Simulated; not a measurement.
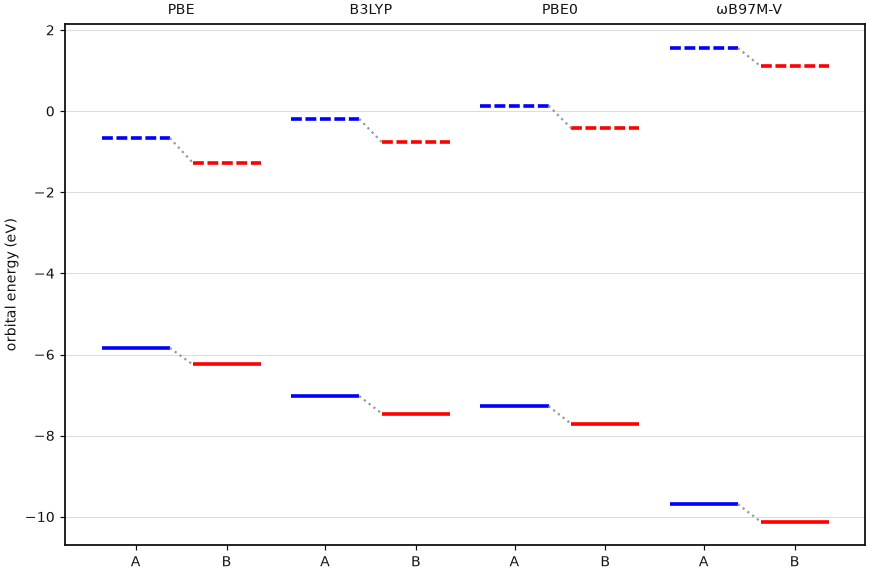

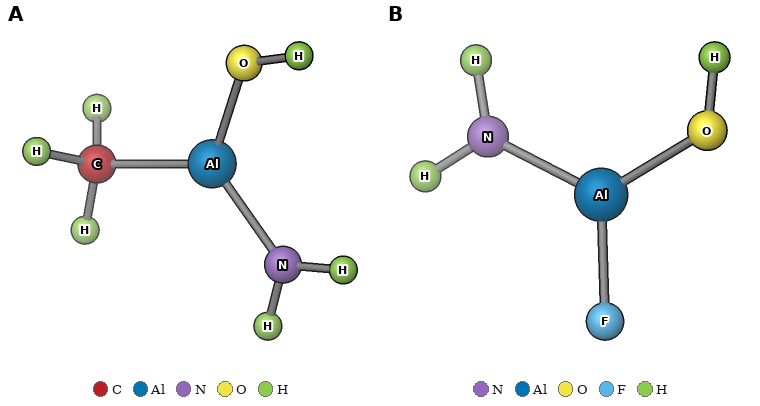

One change: A, CH₆AlNO (SMILES [CH3][Al]([NH2])[OH]), becomes B, AlNH₃OF (SMILES [NH2][Al]([OH])[F]). CH₃ on Al is replaced by F. HOMO (solid) and LUMO (dashed) computed in def2-TZVPP at PBE0-D4/def2-TZVP geometries, both minima by their frequencies, gas phase. Empty levels above zero depend strongly on the basis.

Q: What does the change do to HOMO and LUMO?

A: PBE: the HOMO falls by 0.41 eV, the LUMO falls by 0.61 eV, and the separation goes from 5.18 to 4.98 eV. B3LYP: the HOMO falls by 0.43 eV, the LUMO falls by 0.58 eV, and the separation goes from 6.83 to 6.69 eV. PBE0: the HOMO falls by 0.44 eV, the LUMO falls by 0.56 eV, and the separation goes from 7.41 to 7.29 eV. ωB97M-V: the HOMO falls by 0.43 eV, the LUMO falls by 0.45 eV, and the separation goes from 11.25 to 11.23 eV.

Q: Do the functionals agree on the effect?

A: They agree on the direction for both levels; the HOMO shift lies between −0.44 and −0.41 eV and the LUMO shift between −0.61 and −0.45 eV, while the separations themselves differ by up to 6.3 eV between functionals.
